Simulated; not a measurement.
Run report: InNH6O3, geometry relaxation (part 1 of 2)

- system: InNH6O3
- method: RKS PBE-D4/def2-SVP

The input holds or restrains some coordinates. It belongs to a series of runs on one base structure; here: pulled along the bonds that form and break, towards end A. Figures and captions count atoms from 1; the log counts them from 0 in places.

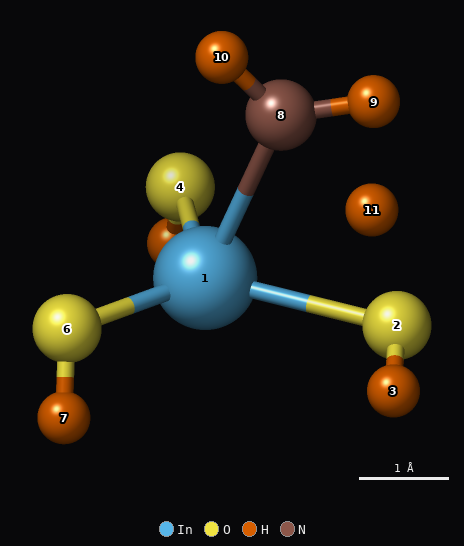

**Figure 1.** The starting structure (ball-and-stick view, seen at a tilt; atoms are numbered from 1 in the order of the input). Sticks mark near contacts.

### Key numbers

| quantity | value |
| --- | --- |
| outcome | converged under the restraints of the input |
| total energy | −12889.3513 eV |
| mean-field energy | −12889.1751 eV |
| largest force (length of the vector) at the end, held atoms and coordinates included | 0.697 eV/Å |
| hardware | 4 threads of Arm Neoverse V2, 24 GiB of memory available, shared host |
| wall time | 17 s (CPU time 60 s) |
| peak memory | 0.16 GiB |

### Input
```yaml
crystal:
  periodic: [false, false, false]
  atoms:
    - { symbol: In, position_ang: [0.0, 0.0, 0.0] }
    - { symbol: O, position_ang: [0.0, 0.0, 2.34] }
    - { symbol: H, position_ang: [-0.9095, -0.2814, 2.6771] }
    - { symbol: O, position_ang: [1.7233, 0.0, -0.995] }
    - { symbol: H, position_ang: [2.0232, -0.9519, -1.1499] }
    - { symbol: O, position_ang: [-1.7233, 0.0, -0.995] }
    - { symbol: H, position_ang: [-2.233, -0.8467, -0.7865] }
    - { symbol: "N", position_ang: [0.1089, 2.3035, 0.7662] }
    - { symbol: H, position_ang: [0.5025, 2.525, 1.7252] }
    - { symbol: H, position_ang: [-0.2371, 3.0868, 0.1415] }
    - { symbol: H, position_ang: [0.0655, 1.3855, 1.9381] }
basis:
  gaussian: { orbitals: def2-SVP }
hamiltonian:
  xc: pbe
  dispersion: d4
relax:
  f_tol: 0.15
  max_steps: 25
  restrain:
    - { distance: [0, 7], at: 3.33, k: 30.0 }
    - { distance: [10, 1], at: 2.21, k: 30.0 }
    - { distance: [0, 1], at: 1.99, k: 30.0 }
    - { distance: [10, 7], at: 1.06, k: 30.0 }
```

Command:
```bash
dft run input.yaml --threads 4 --pin off --max-ram 5120MiB --backend cpu --events-out ev --progress --plain --runs-dir out
```

### Log
```
The last accepted step is kept in [file] (removed where the run ends without a failure and the disk answers)
Engine: dft, aarch64-unknown-linux-gnu
Functional definition: PBE
  parameter kappa = 0.804
  parameter beta = 0.06672455060314922
  exchange = pbe_x(kappa = kappa, mu = beta*pi^2/3)
  correlation = pbe_c(beta = beta)
1265 factors; their error is unknown
mean field evaluation 1: about -12862.5087 eV, gradient 1.1e2 eV
mean field evaluation 2: about -12705.1372 eV, gradient 2.6e2 eV
mean field evaluation 4: about -12882.2574 eV, gradient 4.8e1 eV
mean field evaluation 8: about -12886.6048 eV, gradient 1.8e0 eV
mean field evaluation 16: about -12886.5791 eV, gradient 3.7e-3 eV
mean field -12886.57913812 eV, -473.5730484887 hartree, gradient 1.2e-5 eV, S^2 0.000000; 0 other end points of the search recorded, 0 dependent functions left out
the calculation of the forces begins
reference -12886.57919413 eV, -473.5730505473 hartree; 29, 29 occupied and 83, 83 virtual orbitals, 1265 factors
relax step   1: F+E_penalty+E_count = -12886.77290116 eV  Δ(F+E_penalty+E_count) = +0.000e0 eV  max|allowed force component| = 2.312e0 eV/Å  E_restraint = 25.55003336 eV  max|allowed force component, restraints' pulls added| = 2.780e1 eV/Å  Δτ_max = 0.0000 Å  (32 SCF iters, accepted)
  distance In 0 - N 7 = 2.4300 Å
  distance H 10 - O 1 = 1.4441 Å
  distance In 0 - O 1 = 2.3400 Å
  distance H 10 - N 7 = 1.4893 Å
these checks for a lower state are left out or cut short: starts, cluster_reference, orbital_swaps, neighbouring_geometries, increment
1265 factors; their error is unknown
mean field -12886.18440948 eV, -473.5585424788 hartree, gradient 1.3e-5 eV, S^2 0.000000; 0 other end points of the search recorded, 0 dependent functions left out
[... from here on the field's lines of each further geometry are left out, up to the last ...]
relax step   2: F+E_penalty+E_count = -12886.36722635 eV  Δ(F+E_penalty+E_count) = +4.057e-1 eV  max|allowed force component| = 4.233e0 eV/Å  E_restraint = 10.64748274 eV  max|allowed force component, restraints' pulls added| = 1.796e1 eV/Å  Δτ_max = 0.1934 Å  (38 SCF iters, accepted)
relax step   3: F+E_penalty+E_count = -12886.85706924 eV  Δ(F+E_penalty+E_count) = -4.898e-1 eV  max|allowed force component| = 4.315e0 eV/Å  E_restraint = 2.92204315 eV  max|allowed force component, restraints' pulls added| = 8.350e0 eV/Å  Δτ_max = 0.1912 Å  (39 SCF iters, accepted)
relax step   4: F+E_penalty+E_count = -12887.88328949 eV  Δ(F+E_penalty+E_count) = -1.026e0 eV  max|allowed force component| = 2.412e0 eV/Å  E_restraint = 0.31290871 eV  max|allowed force component, restraints' pulls added| = 3.146e0 eV/Å  Δτ_max = 0.1950 Å  (38 SCF iters, accepted)
relax step   5: F+E_penalty+E_count = -12888.63288000 eV  Δ(F+E_penalty+E_count) = -7.496e-1 eV  max|allowed force component| = 2.253e0 eV/Å  E_restraint = 0.01897499 eV  max|allowed force component, restraints' pulls added| = 2.382e0 eV/Å  Δτ_max = 0.1977 Å  (37 SCF iters, accepted)
relax step   6: F+E_penalty+E_count = -12888.95133195 eV  Δ(F+E_penalty+E_count) = -3.185e-1 eV  max|allowed force component| = 1.242e0 eV/Å  E_restraint = 0.01468783 eV  max|allowed force component, restraints' pulls added| = 1.242e0 eV/Å  Δτ_max = 0.2000 Å  (37 SCF iters, accepted)
relax step   7: F+E_penalty+E_count = -12889.12210473 eV  Δ(F+E_penalty+E_count) = -1.708e-1 eV  max|allowed force component| = 7.521e-1 eV/Å  E_restraint = 0.00973247 eV  max|allowed force component, restraints' pulls added| = 3.978e-1 eV/Å  Δτ_max = 0.2000 Å  (30 SCF iters, accepted)
relax step   8: F+E_penalty+E_count = -12889.19162960 eV  Δ(F+E_penalty+E_count) = -6.952e-2 eV  max|allowed force component| = 6.478e-1 eV/Å  E_restraint = 0.00959649 eV  max|allowed force component, restraints' pulls added| = 4.208e-1 eV/Å  Δτ_max = 0.2000 Å  (37 SCF iters, accepted)
relax step   9: F+E_penalty+E_count = -12889.24655135 eV  Δ(F+E_penalty+E_count) = -5.492e-2 eV  max|allowed force component| = 6.667e-1 eV/Å  E_restraint = 0.01193492 eV  max|allowed force component, restraints' pulls added| = 2.386e-1 eV/Å  Δτ_max = 0.1996 Å  (38 SCF iters, accepted)
relax step  10: F+E_penalty+E_count = -12889.30687995 eV  Δ(F+E_penalty+E_count) = -6.033e-2 eV  max|allowed force component| = 6.414e-1 eV/Å  E_restraint = 0.00892832 eV  max|allowed force component, restraints' pulls added| = 2.399e-1 eV/Å  Δτ_max = 0.2000 Å  (37 SCF iters, accepted)
relax step  11: F+E_penalty+E_count = -12889.33675203 eV  Δ(F+E_penalty+E_count) = -2.987e-2 eV  max|allowed force component| = 6.566e-1 eV/Å  E_restraint = 0.00928549 eV  max|allowed force component, restraints' pulls added| = 9.348e-2 eV/Å  Δτ_max = 0.2000 Å  (39 SCF iters, accepted)
relax step  12: F+E_penalty+E_count = -12889.31534363 eV  Δ(F+E_penalty+E_count) = +2.141e-2 eV  max|allowed force component| = 1.539e0 eV/Å  E_restraint = 0.00880949 eV  max|allowed force component, restraints' pulls added| = 1.539e0 eV/Å  Δτ_max = 0.1946 Å  (38 SCF iters, rejected (line search))
relax step  13: F+E_penalty+E_count = -12889.34489040 eV  Δ(F+E_penalty+E_count) = -8.138e-3 eV  max|allowed force component| = 6.537e-1 eV/Å  E_restraint = 0.00985460 eV  max|allowed force component, restraints' pulls added| = 1.940e-1 eV/Å  Δτ_max = 0.0938 Å  (31 SCF iters, accepted)
relax step  14: F+E_penalty+E_count = -12889.34695188 eV  Δ(F+E_penalty+E_count) = -2.061e-3 eV  max|allowed force component| = 6.737e-1 eV/Å  E_restraint = 0.00901221 eV  max|allowed force component, restraints' pulls added| = 3.099e-1 eV/Å  Δτ_max = 0.0974 Å  (30 SCF iters, accepted)
the calculation of the forces begins
reference -12889.17513961 eV, -473.6684497838 hartree; 29, 29 occupied and 83, 83 virtual orbitals, 1265 factors
relax step  15: F+E_penalty+E_count = -12889.35123074 eV  Δ(F+E_penalty+E_count) = -4.279e-3 eV  max|allowed force component| = 6.710e-1 eV/Å  E_restraint = 0.00900348 eV  max|allowed force component, restraints' pulls added| = 2.488e-2 eV/Å  Δτ_max = 0.0578 Å  (32 SCF iters, accepted)
```

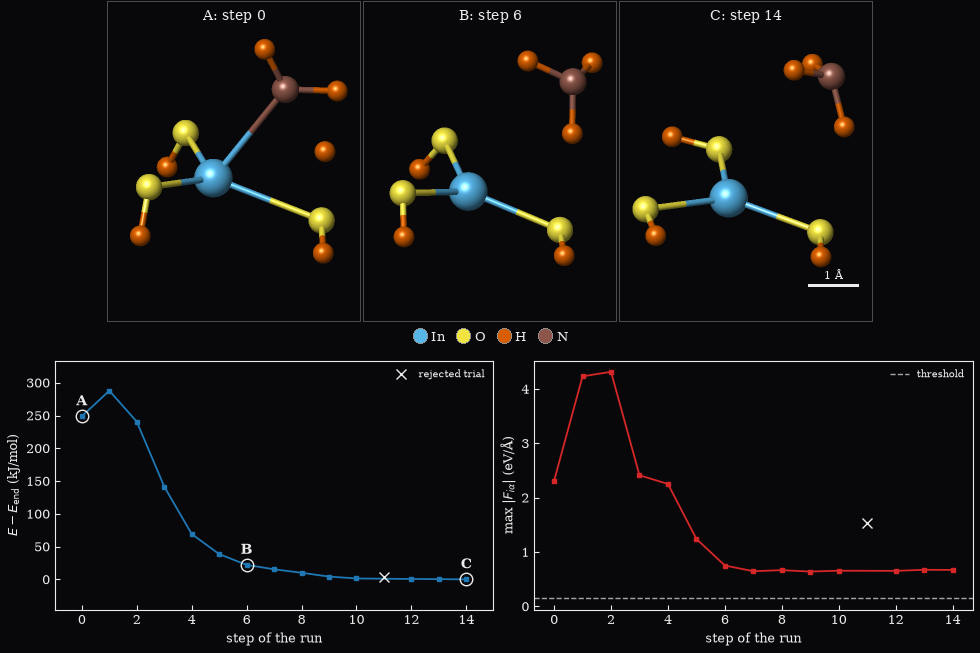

**Figure 2.** Frames of the restrained relaxation (ball-and-stick view, seen at a tilt) above the curves, on which the letters mark them (the first geometry is step 0 here and step 1 in the log).

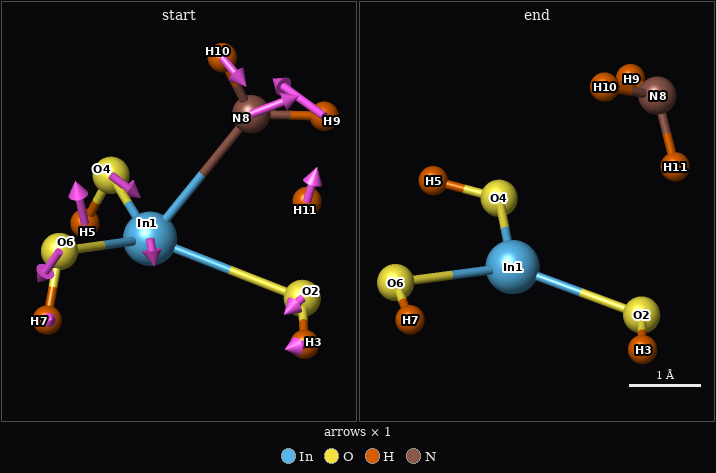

**Figure 3.** Before (left) and after (right) the restrained relaxation, at one scale (ball-and-stick view, seen at a tilt). The pink arrows give the displacements, at true length. The energy falls by 248.8 kJ/mol in 14 geometry steps. Largest force component: 2.3 eV/Å at the start, 0.67 eV/Å at the end. The line search rejected the trial step at point 11 (counted from 0) and went back. The atom that moves furthest after the best rigid fit is H9 (1.16 Å). Largest moves by element: H 1.16 Å, N 0.73 Å, O 0.69 Å, In 0.41 Å. Among the contacts that change: In1–N8 2.430 → 3.319 Å, N8–H11 1.489 → 1.046 Å, In1–O2 2.340 → 2.007 Å, In1–O6 1.990 → 2.029 Å. New bonds form: N8–H11 (1.49 → 1.05 Å). Bonds break: In1–N8 (2.43 → 3.32 Å). Among the angles that change: H9–N8–H10 120.0° → 107.8°, O2–In1–O6 120.0° → 126.8°, O2–In1–O4 120.0° → 115.7°. (Atoms are counted from 1 in the order of the input.)

```
  distance In 0 - N 7 = 3.3189 Å
  distance H 10 - O 1 = 2.2114 Å
  distance In 0 - O 1 = 2.0066 Å
  distance H 10 - N 7 = 1.0459 Å
1265 factors; their error is unknown
mean field -12889.17508612 eV, -473.6684478183 hartree, gradient 1.2e-5 eV, S^2 0.000000; 1 other end points of the search recorded, 0 dependent functions left out
the calculation of the forces begins
reference -12889.17513961 eV, -473.6684497838 hartree; 29, 29 occupied and 83, 83 virtual orbitals, 1265 factors
Total energy: -12889.35128423 eV, -473.6749229792 hartree
Atom 0 at    -0.036901    -0.354492     0.199946 Å, force     0.097071     0.291036    -0.374430 eV/Å
Atom 1 at    -0.294182    -0.242050     2.186826 Å, force    -0.071551    -0.007563     0.489928 eV/Å
Atom 2 at    -1.231152    -0.373673     2.430966 Å, force    -0.001067    -0.005771     0.000758 eV/Å
Atom 3 at     1.861607    -0.168782    -0.448360 Å, force    -0.000303     0.000224     0.006688 eV/Å
Atom 4 at     1.867786    -0.276800    -1.420268 Å, force    -0.004829     0.005614     0.000905 eV/Å
Atom 5 at    -1.475763    -0.660737    -1.197593 Å, force     0.001225    -0.000203     0.001208 eV/Å
Atom 6 at    -2.342693    -0.784357    -0.763631 Å, force    -0.002883    -0.001949     0.001098 eV/Å
Atom 7 at     0.272989     2.754244     1.320136 Å, force    -0.142516    -0.670958     0.125549 eV/Å
Atom 8 at     1.138988     2.523471     0.813811 Å, force    -0.000961     0.002030     0.001698 eV/Å
Atom 9 at    -0.474830     2.876113     0.624583 Å, force     0.011924     0.003687     0.002417 eV/Å
Atom 10 at     0.034653     1.927861     1.915282 Å, force     0.113891     0.383853    -0.255818 eV/Å
Dipole moment:    -0.576500    -0.237669    -0.170634 e Å
```

### Trajectory as extended XYZ (Å, eV, eV/Å), 15 frames, from step=1 to step=15
```
11
Properties=species:S:1:pos:R:3:forces:R:3 step=1 energy=-12886.77290
In    0.0000    0.0000    0.0000    0.4292   2.2685   1.5471
O     0.0000    0.0000    2.3400   -0.4058   1.2034  -1.0257
H    -0.9095   -0.2814    2.6771    1.0496   0.8276  -0.5039
O     1.7233    0.0000   -0.9950    1.0698  -1.8171  -0.3536
H     2.0232   -0.9519   -1.1499   -0.3105   1.3095   0.1142
O    -1.7233    0.0000   -0.9950   -1.4519  -1.5672   0.1586
H    -2.2330   -0.8467   -0.7865    0.5902   1.2083  -0.3703
N     0.1089    2.3035    0.7662    0.6715  -2.2636   0.9602
H     0.5025    2.5250    1.7252    0.7757   1.8096  -1.5760
H    -0.2371    3.0868    0.1415   -0.1057  -0.7948   1.7350
H     0.0655    1.3855    1.9381   -2.3122  -2.1842  -0.6856
```
